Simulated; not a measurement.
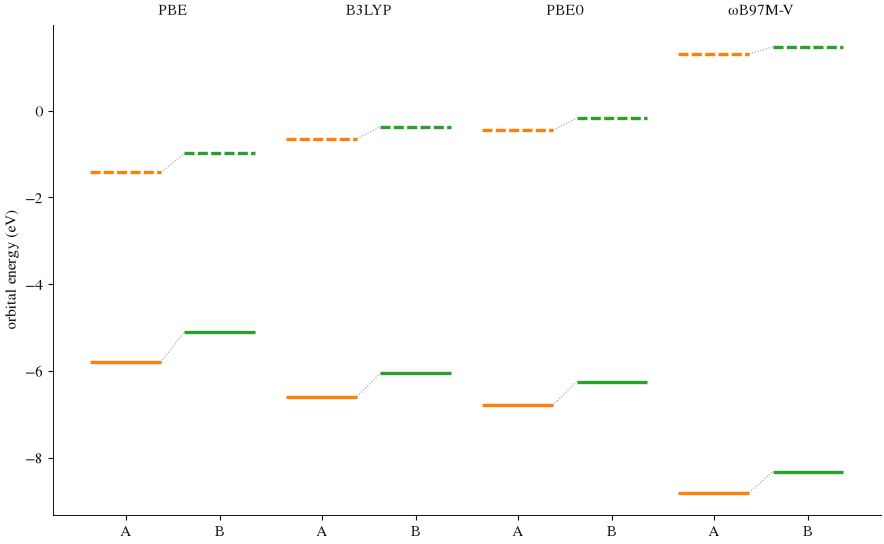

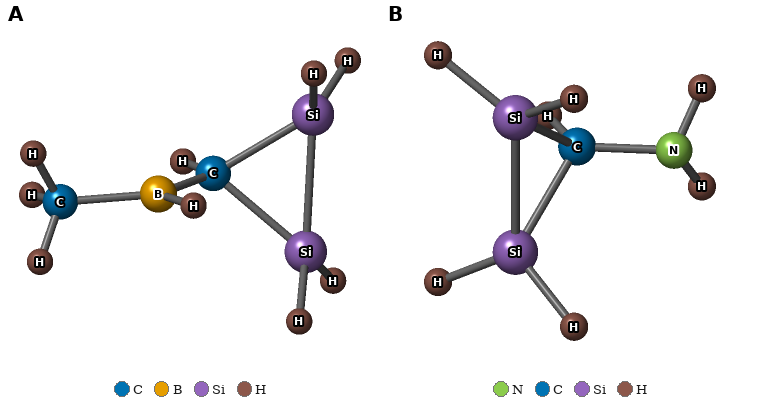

One change: A, C₂H₉BSi₂ (SMILES CBC1[SiH2][SiH2]1), becomes B, CH₇NSi₂ (SMILES NC1[SiH2][SiH2]1). CH₄B (bound through B) on C is replaced by NH₂. HOMO (solid) and LUMO (dashed) computed in def2-TZVPP at PBE0-D4/def2-TZVP geometries, both minima by their frequencies, gas phase. Empty levels above zero depend strongly on the basis.

Q: What does the change do to HOMO and LUMO?

A: PBE: the HOMO rises by 0.70 eV, the LUMO rises by 0.44 eV, and the separation goes from 4.37 to 4.12 eV. B3LYP: the HOMO rises by 0.54 eV, the LUMO rises by 0.27 eV, and the separation goes from 5.95 to 5.68 eV. PBE0: the HOMO rises by 0.54 eV, the LUMO rises by 0.28 eV, and the separation goes from 6.34 to 6.07 eV. ωB97M-V: the HOMO rises by 0.48 eV, the LUMO rises by 0.16 eV, and the separation goes from 10.12 to 9.80 eV.

Q: Do the functionals agree on the effect?

A: They agree on the direction for both levels; the HOMO shift lies between 0.48 and 0.70 eV and the LUMO shift between 0.16 and 0.44 eV, while the separations themselves differ by up to 5.7 eV between functionals.

Caveats: one conformer of each flexible molecule.
